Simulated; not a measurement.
# Pulling apart: O, between Ni (111) faces with pyramids, part 5 of 7

When does the contact break, and what does it conduct before?

DFT PBE, plane waves, PAW; relaxation of a junction, electrodes held but for their tips (the session's first sound run).

So far, conductance of the junction (G₀): step 3 (transmission, displacement 0 Å) 0.894; step 5 (other starting moments, displacement 0.3 Å) 0.879; step 7 (other starting moments, displacement 0.6 Å) 0.914.

**8. Relaxation of the scattering region, displacement 0.9 Å**

This step: DFT PBE, plane waves, PAW; relaxation of a junction, electrodes held but for their tips.

The electrodes are moved to a displacement of 0.9 Å, starting from the last relaxed geometry, with the added length put in thirds behind each tip atom and into one gap between the tips; the free atoms then relax.

The cell differs from the one that the last finished run ended in (c 22.216 → 22.516 Å).

input.yaml

```yaml
crystal:
  lattice:
    - [7.4670476093, 0.0, 0.0]
    - [3.7335238047, 6.4666529209, 0.0]
    - [0.0, 0.0, 22.5159383153]
  atoms:
    - { symbol: Ni, position: [0.722222222, 0.722222222, 0.0], spin: 0.66 }
    - { symbol: Ni, position: [0.722222222, 0.055555556, 0.0], spin: 0.66 }
    - { symbol: Ni, position: [0.722222222, 0.388888889, 0.0], spin: 0.66 }
    - { symbol: Ni, position: [0.055555556, 0.722222222, 0.0], spin: 0.66 }
    - { symbol: Ni, position: [0.055555556, 0.055555556, 0.0], spin: 0.63 }
    - { symbol: Ni, position: [0.055555556, 0.388888889, 0.0], spin: 0.63 }
    - { symbol: Ni, position: [0.388888889, 0.722222222, 0.0], spin: 0.66 }
    - { symbol: Ni, position: [0.388888889, 0.055555556, 0.0], spin: 0.63 }
    - { symbol: Ni, position: [0.388888889, 0.388888889, 0.0], spin: 0.66 }
    - { symbol: Ni, position: [0.833333333, 0.833333333, 0.090259306], spin: 0.68 }
    - { symbol: Ni, position: [0.833333333, 0.166666667, 0.090259306], spin: 0.67 }
    - { symbol: Ni, position: [0.833333333, 0.5, 0.090259306], spin: 0.67 }
    - { symbol: Ni, position: [0.166666667, 0.833333333, 0.090259306], spin: 0.67 }
    - { symbol: Ni, position: [0.166666667, 0.166666667, 0.090259306], spin: 0.67 }
    - { symbol: Ni, position: [0.166666667, 0.5, 0.090259306], spin: 0.67 }
    - { symbol: Ni, position: [0.5, 0.833333333, 0.090259306], spin: 0.67 }
    - { symbol: Ni, position: [0.5, 0.166666667, 0.090259306], spin: 0.67 }
    - { symbol: Ni, position: [0.5, 0.5, 0.090259306], spin: 0.69 }
    - { symbol: Ni, position: [0.944444444, 0.944444444, 0.18051861], spin: 0.73 }
    - { symbol: Ni, position: [0.944444444, 0.277777778, 0.18051861], spin: 0.68 }
    - { symbol: Ni, position: [0.944444444, 0.611111111, 0.18051861], spin: 0.73 }
    - { symbol: Ni, position: [0.277777778, 0.944444444, 0.18051861], spin: 0.68 }
    - { symbol: Ni, position: [0.277777778, 0.277777778, 0.18051861], spin: 0.68 }
    - { symbol: Ni, position: [0.277777778, 0.611111111, 0.18051861], spin: 0.67 }
    - { symbol: Ni, position: [0.611111111, 0.944444444, 0.18051861], spin: 0.73 }
    - { symbol: Ni, position: [0.611111111, 0.277777778, 0.18051861], spin: 0.67 }
    - { symbol: Ni, position: [0.611111111, 0.611111111, 0.18051861], spin: 0.67 }
    - { symbol: Ni, position: [0.395532264, 0.395532264, 0.270058872], spin: 0.91 }
    - { symbol: Ni, position: [0.708935471, 0.395532264, 0.270058872], spin: 0.91 }
    - { symbol: Ni, position: [0.395532264, 0.708935471, 0.270058872], spin: 0.91 }
    - { symbol: Ni, position: [0.5, 0.5, 0.372592524], spin: 0.94 }
    - { symbol: O, position: [0.5, 0.5, 0.452689169], spin: 0.34 }
    - { symbol: Ni, position: [0.5, 0.5, 0.537223503], spin: 0.94 }
    - { symbol: Ni, position: [0.604477825, 0.604477825, 0.639682804], spin: 0.91 }
    - { symbol: Ni, position: [0.29104435, 0.604477825, 0.639682804], spin: 0.91 }
    - { symbol: Ni, position: [0.604477825, 0.29104435, 0.639682804], spin: 0.91 }
    - { symbol: Ni, position: [0.388888889, 0.388888889, 0.729222084], spin: 0.67 }
    - { symbol: Ni, position: [0.388888889, 0.722222222, 0.729222084], spin: 0.67 }
    - { symbol: Ni, position: [0.388888889, 0.055555556, 0.729222084], spin: 0.73 }
    - { symbol: Ni, position: [0.722222222, 0.388888889, 0.729222084], spin: 0.67 }
    - { symbol: Ni, position: [0.722222222, 0.722222222, 0.729222084], spin: 0.68 }
    - { symbol: Ni, position: [0.722222222, 0.055555556, 0.729222084], spin: 0.68 }
    - { symbol: Ni, position: [0.055555556, 0.388888889, 0.729222084], spin: 0.73 }
    - { symbol: Ni, position: [0.055555556, 0.722222222, 0.729222084], spin: 0.68 }
    - { symbol: Ni, position: [0.055555556, 0.055555556, 0.729222084], spin: 0.73 }
    - { symbol: Ni, position: [0.5, 0.5, 0.81948139], spin: 0.69 }
    - { symbol: Ni, position: [0.5, 0.833333333, 0.81948139], spin: 0.67 }
    - { symbol: Ni, position: [0.5, 0.166666667, 0.81948139], spin: 0.67 }
    - { symbol: Ni, position: [0.833333333, 0.5, 0.81948139], spin: 0.67 }
    - { symbol: Ni, position: [0.833333333, 0.833333333, 0.81948139], spin: 0.67 }
    - { symbol: Ni, position: [0.833333333, 0.166666667, 0.81948139], spin: 0.67 }
    - { symbol: Ni, position: [0.166666667, 0.5, 0.81948139], spin: 0.67 }
    - { symbol: Ni, position: [0.166666667, 0.833333333, 0.81948139], spin: 0.67 }
    - { symbol: Ni, position: [0.166666667, 0.166666667, 0.81948139], spin: 0.68 }
    - { symbol: Ni, position: [0.611111111, 0.611111111, 0.909740694], spin: 0.66 }
    - { symbol: Ni, position: [0.611111111, 0.944444444, 0.909740694], spin: 0.63 }
    - { symbol: Ni, position: [0.611111111, 0.277777778, 0.909740694], spin: 0.66 }
    - { symbol: Ni, position: [0.944444444, 0.611111111, 0.909740694], spin: 0.63 }
    - { symbol: Ni, position: [0.944444444, 0.944444444, 0.909740694], spin: 0.63 }
    - { symbol: Ni, position: [0.944444444, 0.277777778, 0.909740694], spin: 0.66 }
    - { symbol: Ni, position: [0.277777778, 0.611111111, 0.909740694], spin: 0.66 }
    - { symbol: Ni, position: [0.277777778, 0.944444444, 0.909740694], spin: 0.66 }
    - { symbol: Ni, position: [0.277777778, 0.277777778, 0.909740694], spin: 0.66 }
magnetization:
  spin_polarized: true
kpoints:
  mp_grid: { grid: [2, 2, 1] }
scf:
  occupations: { method: fermi_dirac, width: 0.1 }
hamiltonian:
  xc: pbe
relax:
  constraints:
    - { sites: [0, 1, 2, 3, 4, 5, 6, 7, 8, 9, 10, 11, 12, 13, 14, 15, 16, 17, 18, 19, 20, 21, 22, 23, 24, 25, 26, 36, 37, 38, 39, 40, 41, 42, 43, 44, 45, 46, 47, 48, 49, 50, 51, 52, 53, 54, 55, 56, 57, 58, 59, 60, 61, 62] }
  f_tol: 0.05
  max_steps: 45
```

The run is started by

```sh
dft run input.yaml --threads 16 --pin off --max-ram 61440MiB --backend cuda --events-out ev --progress --plain --runs-dir out
```

Numbers of over 12 decimals in the logs are rounded to 6 here.

Log:

```text
[...]
Crystal: 63 atoms, lattice volume = 1087.223 Å³
Basis set: ecut = 420 eV, 21255 PW (Γ), exchange–correlation on 100×100×320 points (8 copies of the dense FFT grid, shifted against one another)
Bands: 700, of which v1, the nominal top of the filled ones, is band 561 counted from 1 (560 counted from 0)
Symmetry: 6 space group operations
[...]
k-points: 2 of 4
[...]
Starting moments: Σ|m| = 43.98 μB on 63 of 63 sites
[...]
- { symbol: Ni, position: [0.055556, 0.722222, 0.0] }
    - { symbol: Ni, position: [0.055556, 0.055556, 0.0] }
    - { symbol: Ni, position: [0.055556, 0.388889, 0.0] }
    - { symbol: Ni, position: [0.388889, 0.722222, 0.0] }
    - { symbol: Ni, position: [0.388889, 0.055556, 0.0] }
[...]
- { symbol: O, position: [0.5, 0.5, 0.455118] }
[...]
- { symbol: Ni, position: [0.944444, 0.277777778, 0.909741] }
    - { symbol: Ni, position: [0.277778, 0.611111, 0.909741] }
    - { symbol: Ni, position: [0.277778, 0.944444, 0.909741] }
    - { symbol: Ni, position: [0.277778, 0.277777778, 0.909741] }
[key lines of the parts left out:]
SCF converged after 17 iterations
```

Elapsed: 33 s, on 1 × NVIDIA GB200 with 16 threads of Arm Neoverse V2, shared host; peak memory 2 GiB.

Step by step:

```tsv
step	energy less that of the first step (eV)	largest force component (eV/Å)
1	0.0000	0.5519
2	-0.0102	0.4739
3	-0.0207	0.5050
4	-0.0298	0.0046
5	-0.0299	0.0027
```

The run keeps the 6 symmetry operations that it works with, so distortions that break them were not tested.

The atoms that moved most (Å):

```tsv
atom	dx	dy	dz	length
O32	0.000	0.000	0.055	0.055
Ni31	0.000	0.000	0.045	0.045
Ni33	0.000	0.000	-0.035	0.035
Ni28	0.002	0.001	0.009	0.009
Ni29	-0.002	0.001	0.009	0.009
Ni30	0.000	-0.003	0.009	0.009
Ni35	0.002	-0.001	-0.009	0.009
Ni36	0.000	0.003	-0.009	0.009
```

The largest force component on a free atom ends at 0.003 eV/Å, under the limit of 0.05. The apex atoms end 3.63 Å apart, and their nearest bridge atoms lie at 1.81 Å (Ni–O) and 1.81 Å (Ni–O).

**9. Transmission between the leads, displacement 0.9 Å**

This step: DFT PBE, plane waves, PAW; transmission of a junction between electrodes.

The transmission is computed for this geometry in the same way.

input.yaml

```yaml
crystal:
  lattice:
    - [7.4670476093, 0.0, 0.0]
    - [3.7335238047, 6.4666529209, 0.0]
    - [0.0, 0.0, 22.5159383153]
  atoms:
    - { symbol: Ni, position: [0.722222222, 0.722222222, 0.0], spin: 0.67 }
    - { symbol: Ni, position: [0.722222222, 0.055555556, 0.0], spin: 0.67 }
    - { symbol: Ni, position: [0.722222222, 0.388888889, 0.0], spin: 0.67 }
    - { symbol: Ni, position: [0.055555556, 0.722222222, 0.0], spin: 0.67 }
    - { symbol: Ni, position: [0.0555555557, 0.0555555557, 0.0], spin: 0.67 }
    - { symbol: Ni, position: [0.0555555557, 0.3888888887, 0.0], spin: 0.67 }
    - { symbol: Ni, position: [0.388888889, 0.722222222, 0.0], spin: 0.67 }
    - { symbol: Ni, position: [0.3888888887, 0.0555555557, 0.0], spin: 0.67 }
    - { symbol: Ni, position: [0.388888889, 0.388888889, 0.0], spin: 0.67 }
    - { symbol: Ni, position: [0.8333333333, 0.8333333333, 0.090259306], spin: 0.67 }
    - { symbol: Ni, position: [0.833333333, 0.166666667, 0.090259306], spin: 0.67 }
    - { symbol: Ni, position: [0.833333333, 0.5, 0.090259306], spin: 0.67 }
    - { symbol: Ni, position: [0.166666667, 0.833333333, 0.090259306], spin: 0.67 }
    - { symbol: Ni, position: [0.1666666667, 0.1666666667, 0.090259306], spin: 0.67 }
    - { symbol: Ni, position: [0.166666667, 0.5, 0.090259306], spin: 0.67 }
    - { symbol: Ni, position: [0.5, 0.833333333, 0.090259306], spin: 0.67 }
    - { symbol: Ni, position: [0.5, 0.166666667, 0.090259306], spin: 0.67 }
    - { symbol: Ni, position: [0.5, 0.5, 0.090259306], spin: 0.67 }
    - { symbol: Ni, position: [0.9444444443, 0.9444444443, 0.18051861], spin: 0.67 }
    - { symbol: Ni, position: [0.944444444, 0.277777778, 0.18051861], spin: 0.67 }
    - { symbol: Ni, position: [0.9444444443, 0.6111111113, 0.18051861], spin: 0.67 }
    - { symbol: Ni, position: [0.277777778, 0.944444444, 0.18051861], spin: 0.67 }
    - { symbol: Ni, position: [0.277777778, 0.277777778, 0.18051861], spin: 0.67 }
    - { symbol: Ni, position: [0.277777778, 0.611111111, 0.18051861], spin: 0.67 }
    - { symbol: Ni, position: [0.6111111113, 0.9444444443, 0.18051861], spin: 0.67 }
    - { symbol: Ni, position: [0.611111111, 0.277777778, 0.18051861], spin: 0.67 }
    - { symbol: Ni, position: [0.611111111, 0.611111111, 0.18051861], spin: 0.67 }
    - { symbol: Ni, position: [0.3957439452, 0.3957439452, 0.2704490993], spin: 0.91 }
    - { symbol: Ni, position: [0.7085121096, 0.3957439452, 0.2704490993], spin: 0.91 }
    - { symbol: Ni, position: [0.3957439452, 0.7085121096, 0.2704490993], spin: 0.91 }
    - { symbol: Ni, position: [0.5, 0.5, 0.3745815757], spin: 0.98 }
    - { symbol: O, position: [0.5, 0.5, 0.4551183771], spin: 0.37 }
    - { symbol: Ni, position: [0.5, 0.5, 0.5356559432], spin: 0.98 }
    - { symbol: Ni, position: [0.6042601428, 0.6042601428, 0.6392941974], spin: 0.91 }
    - { symbol: Ni, position: [0.2914797143, 0.6042601428, 0.6392941974], spin: 0.91 }
    - { symbol: Ni, position: [0.6042601428, 0.2914797143, 0.6392941974], spin: 0.91 }
    - { symbol: Ni, position: [0.388888889, 0.388888889, 0.729222084], spin: 0.67 }
    - { symbol: Ni, position: [0.388888889, 0.722222222, 0.729222084], spin: 0.67 }
    - { symbol: Ni, position: [0.3888888887, 0.0555555557, 0.729222084], spin: 0.67 }
    - { symbol: Ni, position: [0.722222222, 0.388888889, 0.729222084], spin: 0.67 }
    - { symbol: Ni, position: [0.722222222, 0.722222222, 0.729222084], spin: 0.67 }
    - { symbol: Ni, position: [0.722222222, 0.055555556, 0.729222084], spin: 0.67 }
    - { symbol: Ni, position: [0.0555555557, 0.3888888887, 0.729222084], spin: 0.67 }
    - { symbol: Ni, position: [0.055555556, 0.722222222, 0.729222084], spin: 0.67 }
    - { symbol: Ni, position: [0.0555555557, 0.0555555557, 0.729222084], spin: 0.67 }
    - { symbol: Ni, position: [0.5, 0.5, 0.81948139], spin: 0.67 }
    - { symbol: Ni, position: [0.5, 0.833333333, 0.81948139], spin: 0.67 }
    - { symbol: Ni, position: [0.5, 0.166666667, 0.81948139], spin: 0.67 }
    - { symbol: Ni, position: [0.833333333, 0.5, 0.81948139], spin: 0.67 }
    - { symbol: Ni, position: [0.8333333333, 0.8333333333, 0.81948139], spin: 0.67 }
    - { symbol: Ni, position: [0.833333333, 0.166666667, 0.81948139], spin: 0.67 }
    - { symbol: Ni, position: [0.166666667, 0.5, 0.81948139], spin: 0.67 }
    - { symbol: Ni, position: [0.166666667, 0.833333333, 0.81948139], spin: 0.67 }
    - { symbol: Ni, position: [0.1666666667, 0.1666666667, 0.81948139], spin: 0.67 }
    - { symbol: Ni, position: [0.611111111, 0.611111111, 0.909740694], spin: 0.67 }
    - { symbol: Ni, position: [0.6111111113, 0.9444444443, 0.909740694], spin: 0.67 }
    - { symbol: Ni, position: [0.611111111, 0.277777778, 0.909740694], spin: 0.67 }
    - { symbol: Ni, position: [0.9444444443, 0.6111111113, 0.909740694], spin: 0.67 }
    - { symbol: Ni, position: [0.9444444443, 0.9444444443, 0.909740694], spin: 0.67 }
    - { symbol: Ni, position: [0.944444444, 0.277777778, 0.909740694], spin: 0.67 }
    - { symbol: Ni, position: [0.277777778, 0.611111111, 0.909740694], spin: 0.67 }
    - { symbol: Ni, position: [0.277777778, 0.944444444, 0.909740694], spin: 0.67 }
    - { symbol: Ni, position: [0.277777778, 0.277777778, 0.909740694], spin: 0.67 }
magnetization:
  spin_polarized: true
kpoints:
  mp_grid: { grid: [4, 4, 1] }
scf:
  occupations: { method: fermi_dirac, width: 0.1 }
hamiltonian:
  xc: pbe
output:
  transmission:
    leads: [[54, 0]]
    e_range: [-0.42, 0.42]
    de: 0.035
    kmesh: [4, 4]
  write_potential: true
  write_density: true
  volumetric_format: npy
```

Log:

```text
[...]
Crystal: 63 atoms, lattice volume = 1087.223 Å³
Basis set: ecut = 420 eV, 21255 PW (Γ)
Bands: 700, of which v1, the nominal top of the filled ones, is band 561 counted from 1 (560 counted from 0)
Symmetry: 6 space group operations
[...]
k-points: 4 of 16 (time reversal used)
[...]
Starting moments: Σ|m| = 43.97 μB on 63 of 63 sites
[...]
SCF converged after 47 iterations
[...]
--- Transmission ---
  basis      : 421 plane waves across, 34 finite elements along
  points     : 4, standing for a mesh of 4 x 4
  on the GPU : 4 up, 4 down of these points
[...]
filled         : 5.3 meV under the level at which it is neutral
    channels       : 5.812500e0 up, 1.400000e1 down
[...]
junction   : crystal 0 to crystal 0, -0.33 to 20.16 Å
    transmission   : 2.706376e-1 up, 1.467999e0 down
[...]
resistance     : 5.6084e-3 Ω µm² beyond half of each lead's own
```

Wall time 1.9 min (1 × NVIDIA GB200 with 16 threads); peak memory 7 GiB; 17 min of CPU time.

Transmission against energy, zero at the Fermi level:

```tsv
energy (eV)	spin up	spin down
-0.420	0.638	1.40
-0.315	0.411	1.45
-0.245	0.319	2.46
-0.140	0.249	1.84
-0.035	0.282	1.61
0.000	0.271	1.47
0.035	0.262	1.97
0.140	0.251	1.98
0.245	0.226	1.26
0.315	0.205	1.14
0.420	0.187	1.26
```

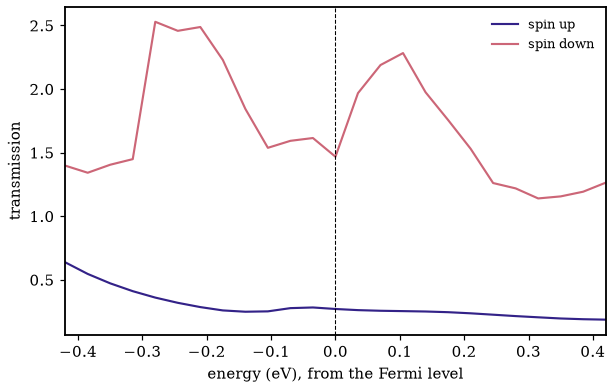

Transmission against energy.

The conductance is 0.990 G₀. The conductance is 1.1 times that of the last run that gave one. The lead's Hamiltonian steps by 14.7 meV, which the program lets pass, though it counts in the error estimate. The largest term of the program's error estimate is 142 %, from band edges of the leads and from resonances.

(Continued in part 6 of 7.)

[Logs are printed without paths, hosts, clocks, repeated set-up lines and the standing remarks that a program may print on its own settings, such as how far it seeks lower states.]

[Hosts, paths, dates, database ids (printed as entryN), source tags and the programs' standing remarks are cut or masked in the printed files.]
